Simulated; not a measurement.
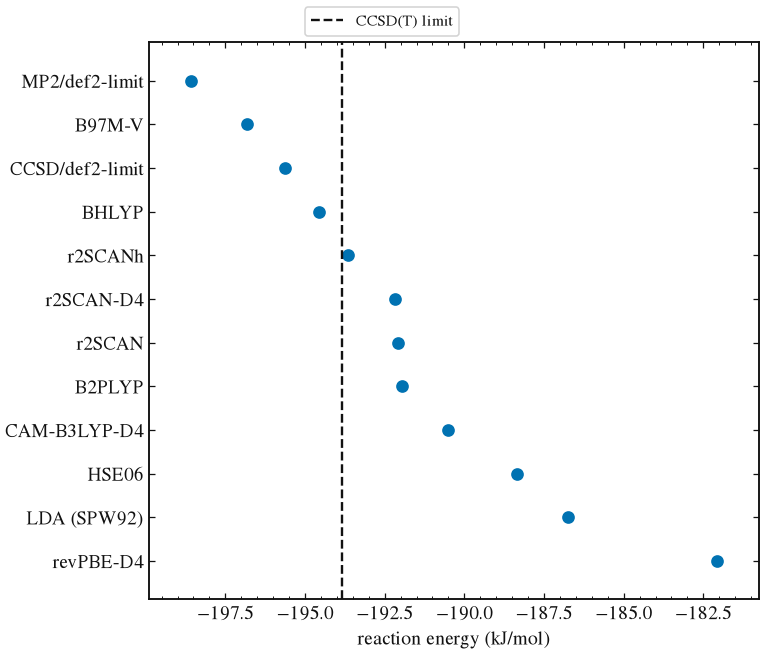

Electronic reaction energy of CH₃BF₂O (FBOCF) → CH₃BF₂O (COB(F)F) (SMILES in brackets) at several levels (functionals in def2-TZVPP unless a basis is named), isolated molecules at PBE0-D4 triple-zeta geometries, minima by their frequencies, no zero-point or thermal terms. The line is frozen-core CCSD(T) at the basis limit (MP2 extrapolated from triple and quadruple zeta, plus CCSD(T) less MP2 in a smaller set). B2PLYP holds a correlation term that converges slowly with the basis, so part of the distance to the limit is basis error. No dispersion term is added to BHLYP, r2SCANh, r2SCAN, B2PLYP and HSE06.

What do zero-point energy and temperature add?

Zero-point change 2.8 kJ/mol; at 298.15 K and 1 bar the CCSD(T) limit plus thermal terms gives an enthalpy of reaction of −190.4 and a free energy of −192.1 kJ/mol (harmonic PBE0-D4 modes, ideal gas).

Give the values.

```tsv
level	kJ/mol	less CCSD(T) limit
MP2/def2-limit	−198.6	−4.7
B97M-V	−196.8	−3.0
CCSD/def2-limit	−195.6	−1.8
BHLYP	−194.6	−0.7
r2SCANh	−193.7	0.2
r2SCAN-D4	−192.2	1.7
r2SCAN	−192.1	1.8
B2PLYP	−191.9	1.9
CAM-B3LYP-D4	−190.5	3.3
HSE06	−188.4	5.5
LDA (SPW92)	−186.8	7.1
revPBE-D4	−182.1	11.8
CCSD(T) limit	−193.8	0.0
```

Caveats: one conformer of each flexible molecule.
